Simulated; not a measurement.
C4H3N (SMILES C#CCC#N)

Input file:

```
crystal:
  periodic: [false, false, false]
  atoms:
    - {symbol: C, position_ang: [-0.663170, 1.869212, 0.133493]}
    - {symbol: C, position_ang: [-0.230053, 0.758319, 0.240740]}
    - {symbol: C, position_ang: [0.298183, -0.589945, 0.384897]}
    - {symbol: C, position_ang: [0.347063, -1.320757, -0.878153]}
    - {symbol: N, position_ang: [0.393245, -1.911498, -1.861546]}
    - {symbol: H, position_ang: [-1.049015, 2.856445, 0.033343]}
    - {symbol: H, position_ang: [-0.314431, -1.162367, 1.089561]}
    - {symbol: H, position_ang: [1.310377, -0.556510, 0.801866]}
basis:
  gaussian: {orbitals: def2-TZVPP}
hamiltonian: {xc: pbe0, dispersion: d4}
output: {orbitals: {seedname: orbitals}}
```

Command:

```sh
dft run in.yaml --threads 2 --pin off --events-out ev --progress --plain --max-ram 32768MiB --backend cpu
```

Geometry: PBE0-D4/def2-TZVP.

These are results of an electronic-structure code, RKS PBE0-D4/def2-TZVPP, not measurements.

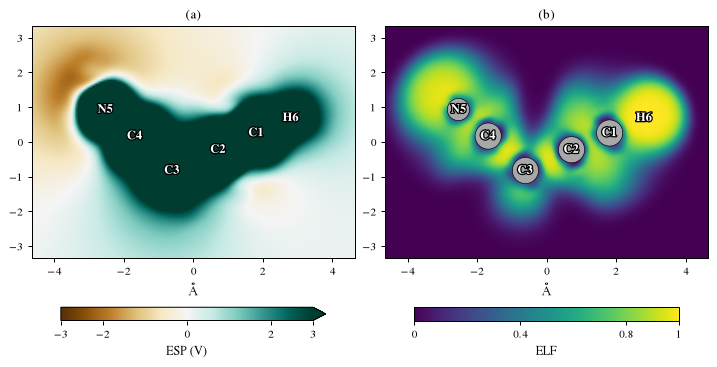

Figure 1. (a) electrostatic potential; (b) electron localisation function on the plane of atoms C2, C3 and C4. Grey discs cover the atomic cores in the ELF map.

Q: Describe what can be read from this map.

A: Atoms in the plane: C, N and H.
C–N (1.15 Å): the ELF peaks at about 0.85 between the atoms: a short, multiple covalent bond.
C–C (1.20 Å): the ELF peaks at about 0.85 between the atoms: a short, multiple covalent bond.
C–H (1.06 Å): the ELF climbs to about 1 towards the hydrogen, as it does in any bond to H; a covalent bond by its length.
The ELF also peaks beside N5, away from the bonds: lone-pair regions.
In this plane, outside the dense part of the molecule, the potential is most negative (−2.1 V) near N5.

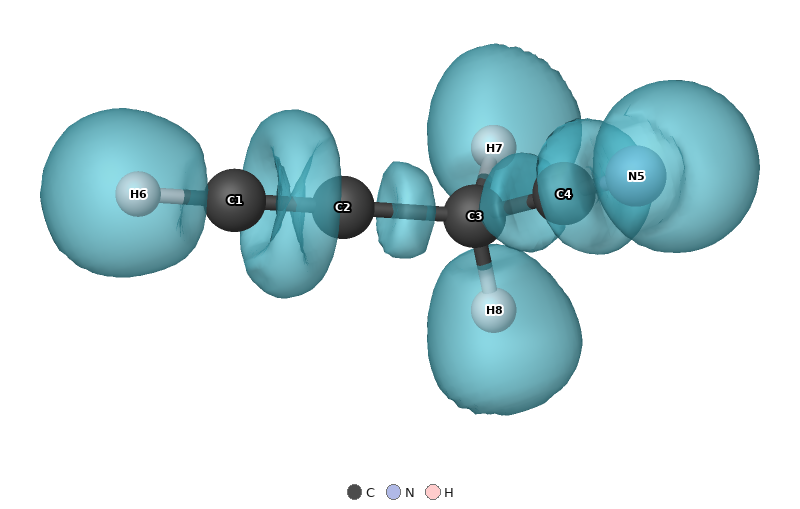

Figure 2. Isosurface of the electron localisation function at 0.8 (cyan), seen from one side. Only the valence region is drawn (cores and ρ < 0.01 e/Å³ removed).

Q: What do the ELF domains correspond to?

A: At this value the surface marks out three regions between bonded C–C atoms (shared pairs), one region between bonded C–N atoms (shared pairs), three regions around hydrogen nuclei and one lobe on N, pointing away from the bonds (lone pairs).

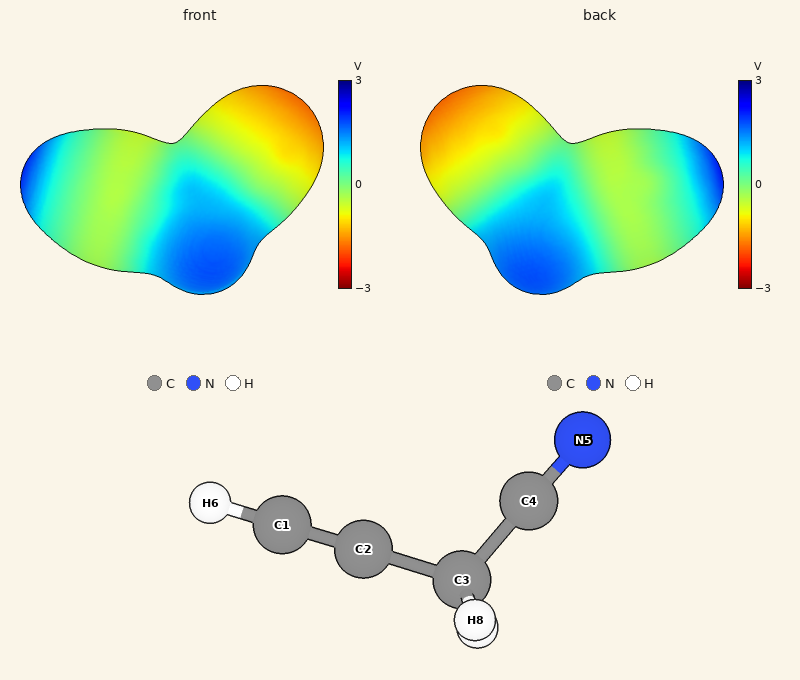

Figure 3. The molecular electrostatic potential painted on the density surface at 0.002 e/bohr³, seen from the front and from behind; the colour scale runs from red (negative) to blue (positive). The bare structure is drawn below in the same view.

Q: Which sites attract a positive test charge, and which a negative one?

A: A positive charge is drawn to the negative regions and a negative charge to the positive ones. The most negative region (about −1.8 V) lies over N5, the most positive (about +2.0 V) over H6. N5 is a likely acceptor of a hydrogen bond.

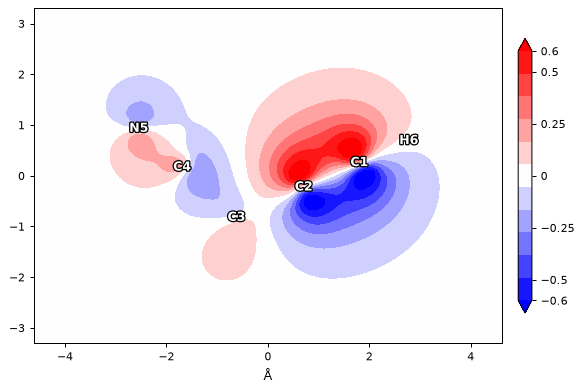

Figure 4. The HOMO−1 on the plane of atoms C2, C3 and C4 (values in Å⁻³ᐟ²; the overall sign is arbitrary).

Q: Describe this orbital and give its energy.

A: Its weight (Hirshfeld) is mainly on C1 (about 45 %) and C2 (about 40 %); π-bonding across C1–C2. Its energy is −8.66 eV.

A run of the PBE0-D4/def2-TZVPP single point behind this (8 atoms in its input) needed 2.2 s (wall time) on 2 threads (processor not recorded). The program was a development build.
